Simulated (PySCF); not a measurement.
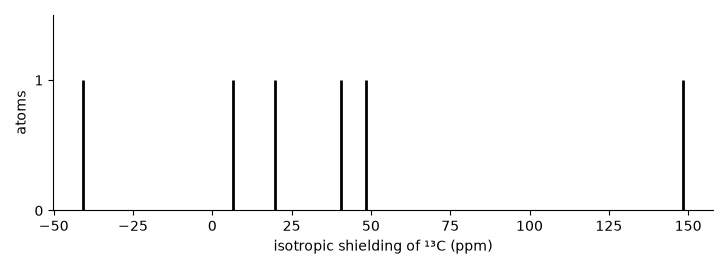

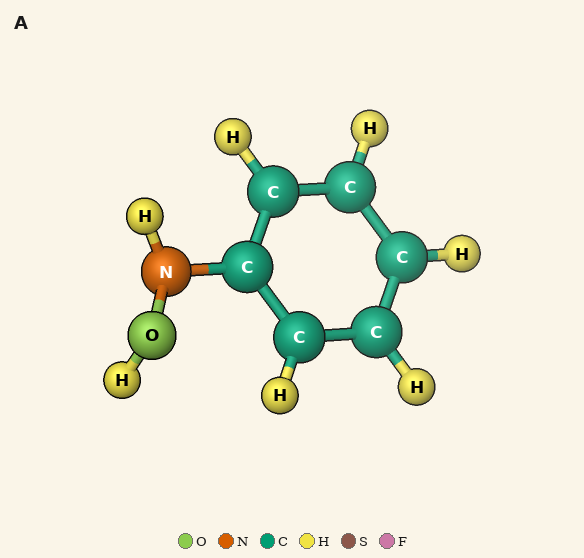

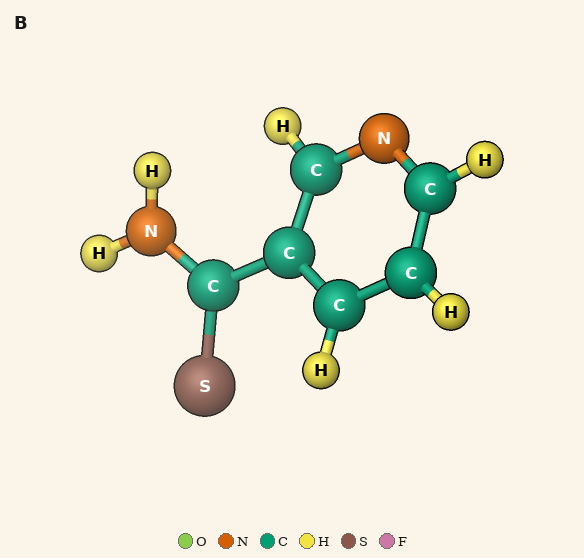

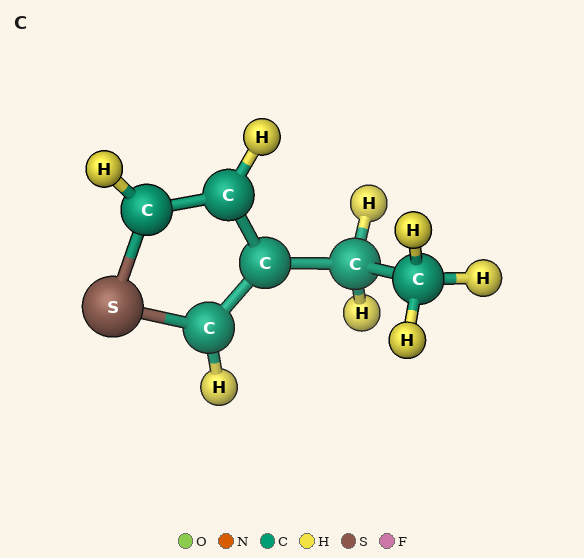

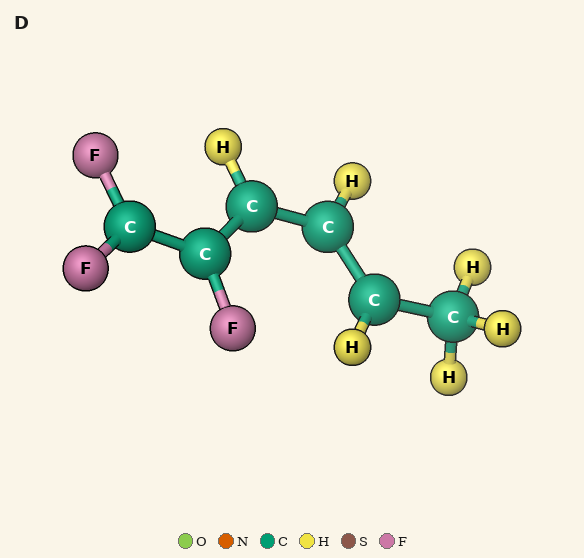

The sticks are computed shieldings of one of the molecules, for one fixed geometry (GFN2-xTB) with near-equal lines merged to their mean. Low shielding means a high chemical shift. Method: GIAO PBE0/pcSseg-1 NMR shielding, non-relativistic, gas phase (PySCF 2.14.0).

**Match the spectrum to a structure.**

D, `C[CH+]/C=C\C(F)=C(F)F`. Its 6 C atoms give lines at −40.7, 6.5, 19.6, 40.7, 48.6, 148.3 ppm.

Cost: 4 timed runs behind this (PBE0/pcSseg-1 NMR shielding; inputs of 15 atoms) took 16 to 30 s of wall time each, on one thread (processor not recorded).
